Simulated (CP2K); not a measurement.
# Inner-shell spectrum of sulfur tetrafluoride

Aim: the absorption lines of gas-phase sulfur tetrafluoride (S L₂,₃ and F K edges), atom by atom, and how they depend on functional, basis and the core-level correction.

Program: CP2K 2026.2. Level of theory: linear-response TDDFT with core-valence separation, all-electron GAPW. Results are calculated unless marked as measured.

### Step 1. Starting point

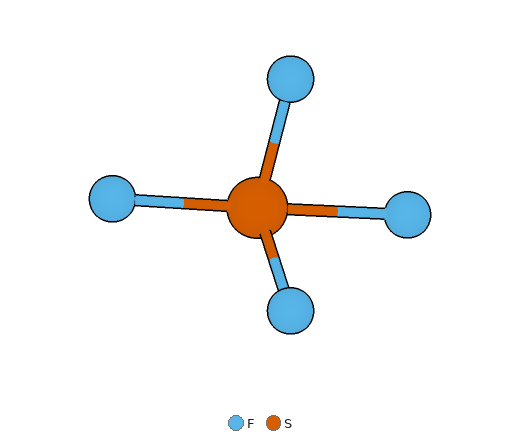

The starting structure, seen tilted (fluorine blue, sulfur orange).

Bond lengths: F1–S2 1.661 Å, S2–F3 1.661 Å, S2–F4 1.584 Å, S2–F5 1.584 Å. Angles: F1–S2–F3 174.5°, F1–S2–F4 88.3°, F1–S2–F5 88.3°, F3–S2–F4 88.3°, F3–S2–F5 88.3°, F4–S2–F5 102.1°.

### Step 2. Geometry

The start structure is a rough guess, built from the bonding pattern.

Input file run.inp:

```
&GLOBAL
  PROJECT mol
  RUN_TYPE GEO_OPT
  PRINT_LEVEL LOW
  PREFERRED_DIAG_LIBRARY SCALAPACK
&END GLOBAL
&MOTION
  &GEO_OPT
    OPTIMIZER BFGS
    MAX_ITER 60
    MAX_FORCE 6.0E-4
    MAX_DR 6.0E-3
    RMS_DR 3.0E-3
  &END GEO_OPT
&END MOTION
&FORCE_EVAL
  &DFT
    BASIS_SET_FILE_NAME BASIS_MOLOPT_UZH
    POTENTIAL_FILE_NAME POTENTIAL_UZH
    CHARGE 0
    &MGRID
      CUTOFF 320
      REL_CUTOFF 40
    &END MGRID
    &SCF
      EPS_SCF 1.0E-6
      MAX_SCF 60
    &END SCF
    &XC
      &XC_FUNCTIONAL PBE
      &END XC_FUNCTIONAL
    &END XC
  &END DFT
  &SUBSYS
    &CELL
      ABC 11 11 11
      PERIODIC XYZ
    &END CELL
    &TOPOLOGY
      &CENTER_COORDINATES
      &END CENTER_COORDINATES
    &END TOPOLOGY
    &COORD
      F    -0.350800    0.000000    1.659000
      S    -0.429800    0.000000    0.000000
      F    -0.350800    0.000000   -1.659000
      F     0.565600    1.232400    0.000000
      F     0.565600   -1.232400    0.000000
    &END COORD
    &KIND F
      BASIS_SET TZV2P-MOLOPT-PBE-GTH-q7
      POTENTIAL GTH-PBE-q7
    &END KIND
    &KIND S
      BASIS_SET TZV2P-MOLOPT-PBE-GTH-q6
      POTENTIAL GTH-PBE-q6
    &END KIND
  &END SUBSYS
&END FORCE_EVAL
```

Command:

```bash
$ OMP_NUM_THREADS=2 cp2k.psmp -i run.inp -o run.out
```

Numbers of over 12 decimals in the logs are rounded to 6 here.

The program printed:

```text
 [... set-up and first SCF ...]
    14 DIIS/Diag.  0.17E-05    0.8     0.00000072      -107.1623078537 -5.73E-12
  *** SCF run converged in    14 steps ***
  Electronic density on regular grids:        -33.9999994901        0.0000005099
  Core density on regular grids:               33.9999999990       -0.0000000010
  Total charge density on r-space grids:        0.0000005088
  Total charge density g-space grids:           0.0000005088
  Overlap energy of the core charge distribution:               7.02892e-09
[...]
Total charge density on r-space grids:        0.0000045978
  Total charge density g-space grids:           0.0000045978
  Overlap energy of the core charge distribution:               7.41517e-09
  Self energy of the core charge distribution:               -281.586052
  Core Hamiltonian energy:                                     77.862914
  Hartree energy:                                             117.472274
  Exchange-correlation energy:                                -20.912986
  Total energy:                                              -107.163850
 ENERGY| Total FORCE_EVAL ( QS ) energy [hartree]           -107.163850
```

Run time: 3.5 min. Hardware: 2 threads of Arm Neoverse V1, shared host; peak memory 0.73 GiB; 5.8 min of CPU time.

The optimisation converged. Bond lengths (Å): F1–S2 1.692, S2–F3 1.692, S2–F4 1.579, S2–F5 1.579.

### Step 3. S L₂,₃ edge, PBEh(45%), aug-cc-pVTZ

One atom of each bonding pattern is excited: S2 (bonded to 4 F).

Input file run.inp:

```
&GLOBAL
  PROJECT mol
  RUN_TYPE ENERGY
  PRINT_LEVEL LOW
  PREFERRED_DIAG_LIBRARY SCALAPACK
&END GLOBAL
&FORCE_EVAL
  &DFT
    BASIS_SET_FILE_NAME EMSL_BASIS_SETS
    POTENTIAL_FILE_NAME POTENTIAL
    AUTO_BASIS RI_XAS MEDIUM
    CHARGE 0
    &MGRID
      CUTOFF 300
      REL_CUTOFF 50
      NGRIDS 5
    &END MGRID
    &QS
      METHOD GAPW
    &END QS
    &POISSON
      PERIODIC NONE
      PSOLVER WAVELET
    &END POISSON
    &SCF
      SCF_GUESS ATOMIC
      EPS_SCF 1.0E-07
      MAX_SCF 60
    &END SCF
    &RELATIVISTIC
      METHOD ZORA
      ZORA_TYPE MP
      TRANSFORMATION ATOM
    &END RELATIVISTIC
    &XC
      &XC_FUNCTIONAL
        &HYB_GGA_XC_PBEH
          _BETA 0.45
        &END HYB_GGA_XC_PBEH
      &END XC_FUNCTIONAL
      &HF
        FRACTION 0.45
        &MEMORY
          MAX_MEMORY 3000
        &END MEMORY
      &END HF
    &END XC
    &XAS_TDP
      &DONOR_STATES
        DEFINE_EXCITED BY_INDEX
        ATOM_LIST 2
        STATE_TYPES 2p
        N_SEARCH 9
        LOCALIZE
      &END DONOR_STATES
      TAMM_DANCOFF T
      N_EXCITED 16
      EXCITATIONS RCS_SINGLET
      EXCITATIONS RCS_TRIPLET
      SOC
      GRID S 150 200
      &KERNEL
        RI_REGION 3
        &XC_FUNCTIONAL
          &HYB_GGA_XC_PBEH
            _BETA 0.45
          &END HYB_GGA_XC_PBEH
        &END XC_FUNCTIONAL
        &EXACT_EXCHANGE
          FRACTION 0.45
        &END EXACT_EXCHANGE
      &END KERNEL
    &END XAS_TDP
    &LOCALIZE
    &END LOCALIZE
  &END DFT
  &SUBSYS
    &CELL
      ABC 12 12 12
      PERIODIC NONE
    &END CELL
    &TOPOLOGY
      &CENTER_COORDINATES
      &END CENTER_COORDINATES
    &END TOPOLOGY
    &COORD
      F    -0.369523   -0.000906    1.690590
      S    -0.440119    0.000010   -0.000087
      F    -0.369455    0.001179   -1.690718
      F     0.589733    1.197546    0.000428
      F     0.589364   -1.197829   -0.000212
    &END COORD
    &KIND F
      BASIS_SET aug-cc-pVTZ
      POTENTIAL ALL
    &END KIND
    &KIND S
      BASIS_SET aug-cc-pVTZ
      POTENTIAL ALL
    &END KIND
  &END SUBSYS
&END FORCE_EVAL
```

The program printed:

```text
[banner, memory and clock lines left out]
 [... set-up lines ...]
 [... banner ...]
 TOTAL NUMBERS AND MAXIMUM NUMBERS
  Total number of            - Atomic kinds:                                   2
                             - Atoms:                                          5
                             - Shell sets:                                    65
                             - Shells:                                        72
                             - Primitive Cartesian functions:                119
                             - Cartesian basis functions:                    279
                             - Spherical basis functions:                    234
  Maximum angular momentum of the orbital basis functions:                     3
 SCF PARAMETERS         Density guess:                                    ATOMIC
                        max_scf:                                              60
                        max_scf_history:                                       0
                        max_diis:                                              4
                        eps_scf:                                        1.00E-07
                        eps_scf_history:                                0.00E+00
                        eps_diis:                                       1.00E-01
                        eps_eigval:                                     1.00E-05
                        level_shift [a.u.]:                             0.000000
                        Mixing method:                           DIRECT_P_MIXING
                        No outer SCF
 Extrapolation method: initial_guess
 Number of electrons:                                                         52
 Number of occupied orbitals:                                                 26
 Number of molecular orbitals:                                                26
 Number of orbital functions:                                                234
 Number of independent orbital functions:                                    234
 SCF WAVEFUNCTION OPTIMIZATION
  Step     Update method      Time    Convergence         Total energy    Change
     1 P_Mix/Diag. 0.40E+00   26.8     0.50716760      -799.8020435038 -8.00E+02
     2 P_Mix/Diag. 0.40E+00    3.2     0.20932908      -799.4601782596  3.42E-01
     3 P_Mix/Diag. 0.40E+00    3.2     0.12391785      -799.3000025567  1.60E-01
     4 P_Mix/Diag. 0.40E+00    3.2     0.07267948      -799.2241444385  7.59E-02
     5 DIIS/Diag.  0.73E-02    3.2     0.04432876      -799.1863639937  3.78E-02
     6 DIIS/Diag.  0.39E-02    3.2     0.01335385      -799.1414325840  4.49E-02
     7 DIIS/Diag.  0.12E-01    3.1     0.01685707      -799.1409043864  5.28E-04
     8 DIIS/Diag.  0.21E-02    3.1     0.00363878      -799.1414828698 -5.78E-04
     9 DIIS/Diag.  0.28E-03    3.1     0.00002924      -799.1415023409 -1.95E-05
    10 DIIS/Diag.  0.90E-04    3.2     0.00002946      -799.1415023761 -3.52E-08
    11 DIIS/Diag.  0.82E-05    3.2     0.00000532      -799.1415023809 -4.79E-09
    12 DIIS/Diag.  0.43E-05    3.2     0.00000406      -799.1415023812 -2.78E-10
    13 DIIS/Diag.  0.34E-05    3.2     0.00000104      -799.1415023812 -3.35E-11
    14 DIIS/Diag.  0.12E-05    3.2     0.00000023      -799.1415023812 -7.16E-12
    15 DIIS/Diag.  0.10E-05    3.2     0.00000010      -799.1415023812  5.68E-13
    16 DIIS/Diag.  0.22E-06    3.1     0.00000010      -799.1415023812 -4.55E-13
  *** SCF run converged in    16 steps ***
  Electronic density on regular grids:        -34.9027071829       17.0972928171
  Core density on regular grids:               52.0000000000        0.0000000000
  Hard and soft densities (Lebedev):         -114.8121538437      -97.7148606187
  Total Rho_soft + Rho1_hard - Rho1_soft      -52.0000004079
  Total charge density (r-space):              -0.0000004079
  Total Rho_soft + Rho0_soft (g-space):        -0.0000007058
  Overlap energy of the core charge distribution:               2.92393e-08
  Self energy of the core charge distribution:               -590.197051
  Core Hamiltonian energy:                                   -249.011861
  Hartree energy:                                              83.823878
  Exchange-correlation energy:                                -12.316483
  Hartree-Fock Exchange energy:                               -29.383502
  GAPW| Exc from hard and soft atomic rho1:                   -25.443848
  GAPW| local Eh = 1 center integrals:                         23.387365
  Total energy:                                              -799.141502
  !===========================================================================!
  !                              XAS TDP                                      !
  !    Starting TDDFPT driven X-rays absorption spectroscopy calculations     !
  !===========================================================================!
  # Create and initialize the XAS_TDP environment
 LOCALIZE| The spread relative to a set of orbitals is computed
 LOCALIZE| Orbitals to be localized: Those with index between          1 and        9
 LOCALIZE| Spread defined by the Berry phase operator
 LOCALIZE| Optimal unitary transformation generated by Jacobi algorithm
  XAS_TDP| Reference calculation: Restricted Closed-Shell Kohn-Sham
  XAS_TDP| Tamm-Dancoff Approximation (TDA): On
  XAS_TDP| Transition Dipole Representation: VELOCITY
  XAS_TDP| EPS_PGF_XAS: 1.0E-05 (= EPS_PGF_ORB)
  XAS_TDP| EPS_FILTER: 1.0E-10
  XAS_TDP| Radial Grid(s) Info: Kind,  na,  nr
                                   S, 150, 200
  XAS_TDP| RI Region's Radius:  3.00 Ang
  XAS_TDP| XC Kernel Functional(s) used for the kernel:
 [... set-up lines ...]
  XAS_TDP| Exact Exchange Kernel: Yes
  EXACT_EXCHANGE| Scale: 0.450
  EXACT_EXCHANGE| Potential : Coulomb
  EXACT_EXCHANGE| EPS_SCREENING: 1.0E-08
  XAS_TDP| Overlap matrix occupation:  1.00
  # Localizing core orbitals for better identification
    Spread Functional     sum_in -w_i ln(|z_in|^2)    sum_in w_i(1-|z_in|^2)
                          sum_in w_i(1-|z_in|^2)/n
    Initial Spread (Berry) :                 2.1377377346        2.1218758656
                                             0.2357639851
    Localization by iterative Jacobi rotation
    Localization  for spin   1 converged in   3726 iterations
    Spread Functional     sum_in -w_i ln(|z_in|^2)    sum_in w_i(1-|z_in|^2)
                          sum_in w_i(1-|z_in|^2)/n
    Total Spread (Berry) :                   0.9705252429        0.9684316716
                                             0.1076035191
  # Diagonalize localized MOs wrt the KS matrix in the subspace of each excited
    atom for better donor state identification.
  # Assign the relevant subset of the    9  lowest energy MOs to excited atoms
                    Associated    Associated        Distance to   MO spread (Ang^2)
  Spin  MO index    atom index     atom kind    MO center (Ang)   -w_i ln(|z_ij|^2)
     1         1             2             S          7.534E-06           3.546E-03
     1         6             2             S          5.054E-03           7.556E-02
     1         7             2             S          4.406E-04           6.809E-02
     1         8             2             S          2.520E-04           6.805E-02
     1         9             2             S          4.399E-03           6.788E-02
  # Integrating the xc kernel on the atomic grids ...
      Excited atom, natoms in RI_REGION:
                 2                    5
  # Computing the RI 3-center Coulomb integrals ...
  # Computing the RI 3-center Exchange integrals for batch    1(/   1) of 1 atoms of kind: S
  # Start of calculations for donor state of type 2p for atom   2 of kind S
    The following localized MO(s) have been associated with the donor state(s)
    based on the overlap with the components of a minimal STO basis:
                                             Spin   MO index     overlap(sum)
                                                1          7          1.00510
                                                1          8          1.00506
                                                1          9          1.00152
    The next best overlap for spin 1 is 0.01911 for MO with index    6
    Mulliken population analysis retricted to the associated MO(s) yields:
                                                  Spin  MO index     charge
                                                     1         7      1.011
                                                     1         8      1.011
                                                     1         9      1.007
    Calculations done:
    First singlet XAS excitation energy (eV):                166.309741
    First triplet XAS excitation energy (eV):                165.646980
    First SOC XAS excitation energy (eV):                    165.374559
  !===========================================================================!
  !     End of TDDFPT driven X-rays absorption spectroscopy calculations      !
  !===========================================================================!
 ENERGY| Total FORCE_EVAL ( QS ) energy [hartree]           -799.141502
```

Wall time 90 s (2 threads); peak memory 3 GiB; 2.7 min of CPU time.

234 basis functions. The leading line of an atom is its first one with 35 % of the strongest within 2.5 eV of its lowest line over the strength cut. The first lines with a strength over 0.0003, states within 0.01 eV together:

| atom | energy (eV) | states | strength, one atom |
| --- | --- | --- | --- |
| S2 (bonded to 4 F) | 165.83 | 2 | 0.0022 |
|  | 166.16 | 1 | 0.0016 |
|  | 166.86 | 1 | 0.0023 |
|  | 167.39 | 1 | 0.0055 |
|  | 167.85 | 1 | 0.0004 |
|  | 168.38 | 1 | 0.0020 |
|  | 168.46 | 1 | 0.0048 |

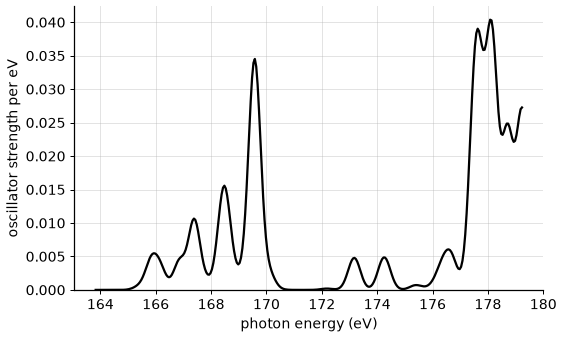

The S L₂,₃ spectrum of all atoms, Gaussian full width 0.5 eV.

### Step 4. GW2X correction, S L₂,₃ edge

Changed: GW2X switched on. The orbitals of the earlier run with this functional and basis are copied in, so most of the SCF is skipped.

Changes to run.inp since step 3:

```diff
@@ -25,3 +25,3 @@
     &SCF
-      SCF_GUESS ATOMIC
+      SCF_GUESS RESTART
       EPS_SCF 1.0E-07
@@ -72,2 +72,4 @@
       &END KERNEL
+      &GW2X
+      &END GW2X
     &END XAS_TDP
```

The program printed:

```text
 [... SCF ...]
 Total energy:                                              -799.141502
 [...]
  # Start of calculations for donor state of type 2p for atom   2 of kind S
    The following localized MO(s) have been associated with the donor state(s)
    based on the overlap with the components of a minimal STO basis:
                                             Spin   MO index     overlap(sum)
                                                1          7          1.00510
                                                1          8          1.00506
                                                1          9          1.00152
    The next best overlap for spin 1 is 0.01911 for MO with index    6
    Mulliken population analysis retricted to the associated MO(s) yields:
                                                  Spin  MO index     charge
                                                     1         7      1.011
                                                     1         8      1.011
                                                     1         9      1.007
    - GW2X correction for donor MO with spin  1 and MO index    7:
                             iteration                convergence (eV)
                                     1                        9.570161
                                     2                        0.898377
                                     3                        0.027374
                                     4                        0.000036
      Final GW2X shift for this donor MO (eV):   2.716317
    - GW2X correction for donor MO with spin  1 and MO index    8:
                             iteration                convergence (eV)
[...]
Final GW2X shift for this donor MO (eV):   2.752255
    - GW2X correction for donor MO with spin  1 and MO index    9:
                             iteration                convergence (eV)
[...]
5                        0.078674
                                     6                        0.003728
      Final GW2X shift for this donor MO (eV):   2.827434
    Calculations done:
    First singlet XAS excitation energy (eV):                169.137161
    First triplet XAS excitation energy (eV):                168.364096
    First SOC XAS excitation energy (eV):                    168.107536
    Ionization potentials for XPS (GW2X + SOC):              178.608459
                                                             177.532107
                                                             177.490200
  !===========================================================================!
  !     End of TDDFPT driven X-rays absorption spectroscopy calculations      !
  !===========================================================================!
 ENERGY| Total FORCE_EVAL ( QS ) energy [hartree]           -797.294341
```

The job ended after 47 s (2 threads; peak memory 3.4 GiB; 85 s of CPU time).

The closing ENERGY line (-797.294 Ha) differs from the SCF total energy (-799.142 Ha); it is printed after the GW2X step and isn't used here.

The lowest line over the strength cut lies at 168.62 eV, against 165.83 eV (PBEh(45%), aug-cc-pVTZ).

Core ionisation energies at this level: S2 177.49/177.53/178.61 eV; the 2p½ level lies 1.10 eV above the 2p3/2 pair.

(Part 1 of 2 ends here.)

[Banner, clock and machine lines of the logs are left out without a mark of their own.]

[Logs are printed without paths, hosts, clocks, repeated set-up lines and the standing remarks that a program may print on its own settings, such as how far it seeks lower states.]

[Hosts, paths, dates, database ids (printed as entryN), source tags and the programs' standing remarks are cut or masked in the printed files.]
